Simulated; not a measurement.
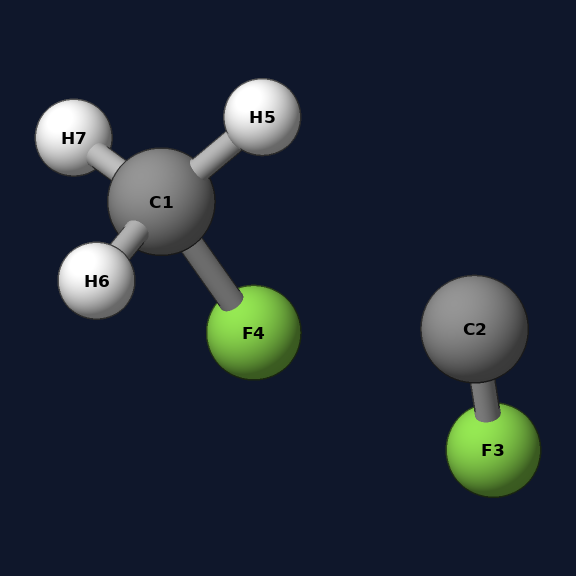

The questions are on Mulliken charges. Charge +1, singlet. The geometry was computed by an optimisation with PBE0-D4/def2-TZVP. No frequency run is at hand to confirm it as a minimum. Method: RKS PBE0-D4/def2-TZVP.

**Which atom carries the highest charge (most positive or least negative)?**

C2 (0.39 e).

**And the lowest?**

C1 (−0.15 e).

List the Mulliken charges.

```tsv
atom	value (e)
C1	−0.15
C2	0.39
F3	0.18
F4	−0.04
H5	0.20
H6	0.21
H7	0.21
```

Mulliken values depend strongly on the basis set and can even reverse the polarity of a bond.

Cost: the PBE0-D4/def2-TZVP run behind this (7 atoms in its input) took 12 s of wall time on 2 threads of Arm Neoverse V1. The host was shared, and the program was a development build.
